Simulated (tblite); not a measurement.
Run report: SiPNH$_{4}$S, frequency calculation

SiPNH$_{4}$S, SMILES SP1N[SiH2]1, computed with GFN2-xTB, R-SCC (tblite 0.8.0).

The geometry was optimised with GFN2-xTB.

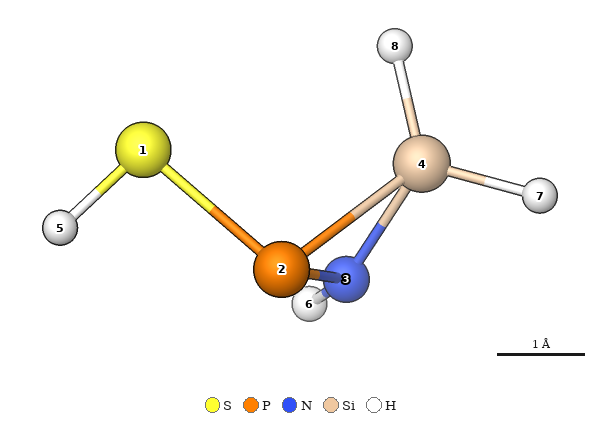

*The input geometry (ball-and-stick view, seen at a tilt; atoms are numbered from 1 in the order of the input).*

Bond lengths as drawn: H–N 1.01 Å, H–S 1.33 Å, H–Si 1.45 Å, N–P 1.75 Å, N–Si 1.72 Å, P–S 2.13 Å and P–Si 2.24 Å.

Results in brief:

| quantity | value |
| --- | --- |
| outcome | converged |
| total energy | −12.470609 hartree |
| basis functions | 35 |
| largest force | 0.002 eV/Å |
| HOMO | −9.85 eV |
| LUMO | −6.73 eV |
| zero-point energy | 0.040608 hartree |
| dipole moment | 2.43 D |
| wavenumbers, lowest and highest | 143 and 3450 cm⁻¹ |
| hardware | 1 thread of Intel Xeon @ 2.50GHz (Skylake/Cascade Lake), 189 GiB of memory available, shared host |
| wall time | 1.3 s |
| peak memory | 0.067 GiB |

Input file (script.py):
```python
import json
import numpy as np
from tblite.interface import Calculator
from tblite.interface import symbols_to_numbers
from ase.data import atomic_masses

symbols = list(map(str, np.loadtxt("start.xyz", skiprows=2, usecols=0, dtype=str, ndmin=1)))
numbers = np.array(symbols_to_numbers(symbols))
positions = np.loadtxt("start.xyz", skiprows=2, usecols=(1, 2, 3), ndmin=2) / 0.529177210903

calculator = Calculator("GFN2-xTB", numbers, positions, charge=0, uhf=0)
calculator.set("verbosity", 0)
calculator.set("accuracy", 0.01)
wfn = calculator.singlepoint()
h = 0.005  # bohr
n = positions.size
H, D = np.zeros((n, n)), np.zeros((n, 3))
for a in range(n):
    g, d = [], []
    for sign in (1, -1):
        x = positions.ravel().copy()
        x[a] += sign * h
        calculator.update(x.reshape(-1, 3))
        y = calculator.singlepoint()
        g.append(y.get('gradient').ravel())
        d.append(y.get('dipole'))
    H[a], D[a] = (g[0] - g[1]) / (2 * h), (d[0] - d[1]) / (2 * h)
mass = np.repeat(atomic_masses[numbers], 3)
H = (H + H.T) / 2 / np.sqrt(np.outer(mass, mass))
# project out translations and rotations
com = positions - atomic_masses[numbers] @ positions / atomic_masses[numbers].sum()
T = [np.tile(v, len(numbers)) for v in np.eye(3)] + [np.cross(com, v).ravel() for v in np.eye(3)]
U, sv, _ = np.linalg.svd((np.array(T) * np.sqrt(mass)).T)
Q = U[:, (sv > 1e-3 * sv.max()).sum():]
w, V = np.linalg.eigh(Q.T @ H @ Q)
freq = np.sign(w) * np.sqrt(np.abs(w)) * 5140.487
inten = (((Q @ V).T / np.sqrt(mass)) @ D) ** 2
inten = inten.sum(axis=1) * 974.88
print(f"E = {wfn.get('energy'):.8f} Eh, max gradient {np.abs(wfn.get('gradient')).max():.2e} Eh/bohr")
print("mode   frequency/cm^-1   IR/(km/mol)")
for i, (v, s) in enumerate(zip(freq, inten), 1):
    print(f"{i:4d} {v:14.2f} {s:14.3f}")
zpe = freq[freq > 0].sum() / 2 / 219474.63
print(f"imaginary modes: {(freq < -10).sum()}, zero-point energy {zpe:.6f} Eh = {zpe * 627.5095:.4f} kcal/mol")
out = {k: np.asarray(wfn.get(k)).tolist() for k in ("energy", "gradient", "charges", "dipole", "orbital-energies", "orbital-occupations")}
out.update(symbols=symbols, positions=(positions * 0.529177210903).tolist(), frequencies=freq.tolist(), intensities=inten.tolist(), zpe=zpe)
json.dump(out, open("results.json", "w"))
```

File start.xyz:
```
8
start geometry
S     -1.488422     1.288298    -0.873448
P      0.571049     0.763627    -0.778592
N      0.799837     0.126212     0.833757
Si     0.326985    -1.312113     0.024605
H     -1.271571     2.598183    -0.943678
H      0.630707     0.589811     1.710027
H      1.451190    -2.211027    -0.142054
H     -1.019774    -1.842981     0.169384
```

Run as:
```bash
python script.py
```

Output:
```
E = -12.47060860 Eh, max gradient 2.90e-05 Eh/bohr
mode   frequency/cm^-1   IR/(km/mol)
   1         142.73         12.266
   2         172.45         47.688
   3         215.59         13.750
   4         337.51        138.815
   5         367.94          3.271
   6         459.57         17.366
   7         473.13         45.562
   8         502.01         58.541
   9         518.08         66.223
  10         642.57        235.586
  11         735.15          3.866
  12         750.84         75.470
  13         931.20         58.402
  14        1019.48         51.587
  15        2318.77        170.316
  16        2368.90        269.530
  17        2418.41         54.838
  18        3450.43          1.643
imaginary modes: 0, zero-point energy 0.040608 Eh = 25.4818 kcal/mol
```

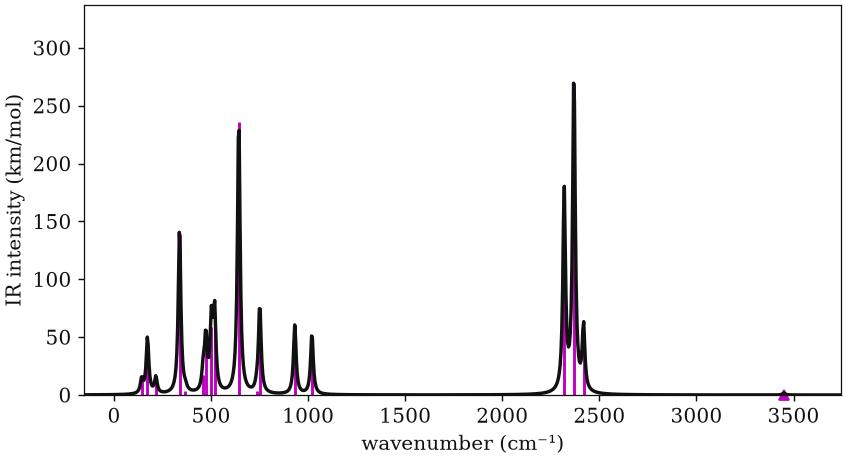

*Harmonic infrared spectrum, unscaled: sticks (degenerate modes added up, dark ones marked on the axis) with a Lorentzian envelope of 16 cm⁻¹ full width, scaled to the tallest stick.*

18 modes from 143 to 3450 cm⁻¹, none imaginary. The strongest line is at 2369 cm⁻¹ (270 km/mol).

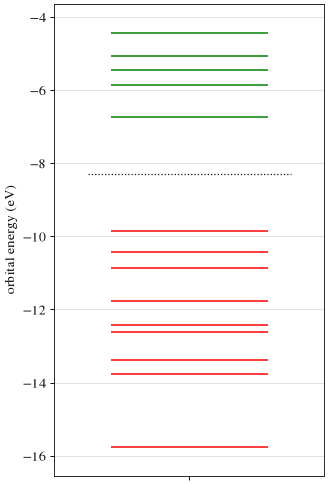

*Orbital energies near the frontier; the dotted line parts filled from empty levels, and levels within 0.02 eV of each other stand side by side.*

Highest filled −9.85 eV, lowest empty −6.73 eV, 3.12 eV apart.

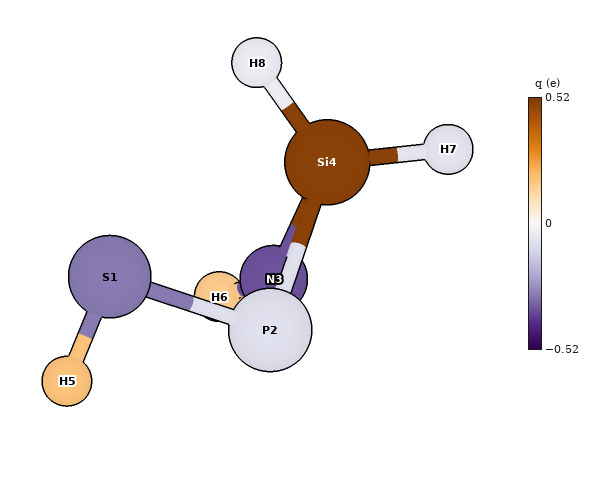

*Mulliken charges, as the colour of each atom (ball-and-stick view, seen at a tilt; atoms are numbered from 1 in the order of the input).*

By element: S −0.29, P −0.08, N −0.36, Si +0.49 and H −0.06 to +0.18 e.
